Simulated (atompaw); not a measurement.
```json
{
 "Element": "Ce",
 "Generator": "atompaw 4.2.0.5",
 "Type": "PAW",
 "Functional": "PBEsol",
 "Relativity": "scalar-relativistic",
 "Frozen core": "[Kr] 4d10 5s2",
 "Valence charge": "10",
 "Reference configuration": "4f1 5p6 5d1 6s1.5 6p0.5",
 "Partial waves": "6s (bound): rc 3.00 bohr; 6s channel at 0.2 Ry: rc 3.00 bohr; 5p (bound): rc 2.00 bohr; 6p (bound): rc 3.00 bohr; 5d (bound): rc 3.00 bohr; 5d channel at 0.3 Ry: rc 2.80 bohr; 4f (bound): rc 1.55 bohr; 4f channel at 3.45 Ry: rc 1.55 bohr",
 "Local potential": "vpsmatchnc scheme with l = 4 at 0.5 Ry, radius 2.50 bohr",
 "Core correction": "smooth core density matched at 2.35 bohr",
 "Augmentation charge": "sinc compensation charge, radius 2.95 bohr; PAW radius 3.00 bohr; waves and projectors: custom polynom2 7 10 vanderbiltortho"
}
```

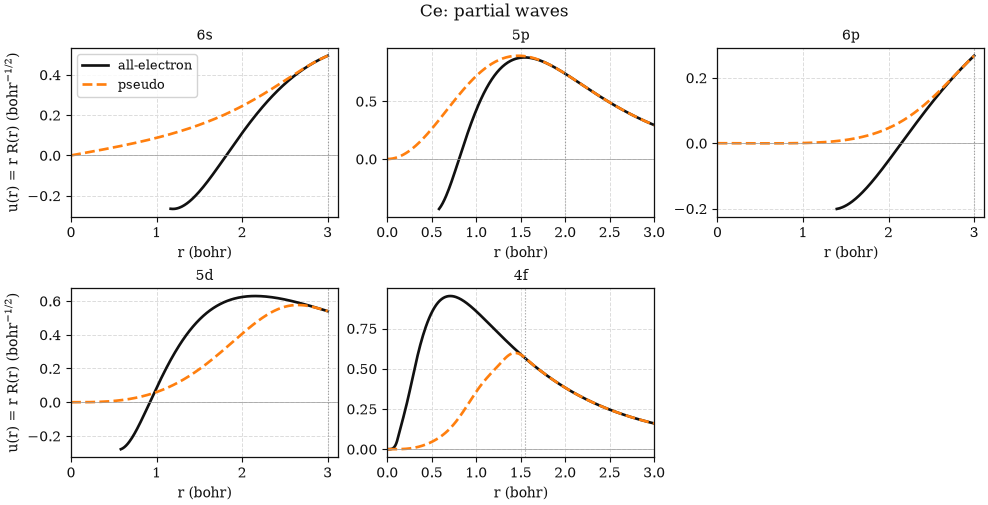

Partial waves u(r) = r R(r), all-electron (solid) and pseudo (dashed). Dotted lines mark the matching radii. The all-electron curves start outside the innermost oscillations, which aren't drawn.

Pseudo-waves: 6s has no node; 5p has no node; 6p has no node; 5d has no node; 4f has no node.

* Cutoffs needed: 160 Ry and over 300 Ry (the cutoffs, on a coarse ladder, from which the occupation-weighted sum of valence levels, in a spherical-Bessel basis at the reference potential, stays within 10 and 1 mRy of its value at 400 Ry)
* Ghost test: ghost states below the valence levels: s at -96.1 eV, d at -23.4 eV (spherical-Bessel basis up to 400 Ry, 20 bohr box)
* Lowest eigenvalue of the overlap operator: 0.35 (s channel)
* Overlap eigenvalues printed by atompaw (projector basis): 0.408, 0.471, 0.592, 2.79, 392, 3.28e+03, 4.05e+03, 6.87e+04
* Share of each valence orbital outside the PAW sphere: 6s 83 %, 5p 4 %, 6p 95 %, 5d 39 %, 4f 2 %

Time and hardware: the atompaw run behind this took 12 s on one thread (processor not recorded).
